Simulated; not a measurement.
# How the atoms sit in BeH₂

BeH₂ in the cubic space group Fm3̄m, with a = 3.939 Å. The picture shows the structure after relaxing cell and atoms with PBEsol.

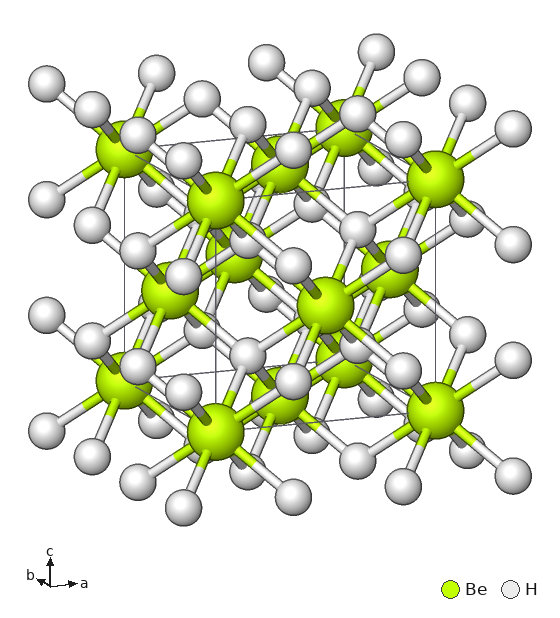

Thin lines mark the conventional cell. Atoms beyond the cell are drawn where they complete the neighbours of those inside.

**How many H atoms surround each Be, and how are they arranged?** Eight H, at the corners of a regular cube, 1.71 Å away.

**And seen from H: to which atoms is it bound?** To four Be.

**Which formula do these two numbers give?** Each Be has 8 bonds to H and each H has 4 to Be, so there are 8/4 = 2 H for each Be: BeH₂.

This arrangement was built for the calculation; it isn't taken from a measured crystal.

Run time: 1.2 s on 4 threads of Arm Neoverse V2, shared host (cell relaxation, PBEsol, BeH2, 3 atoms, k-mesh 16×16×16, cutoff 420 eV).
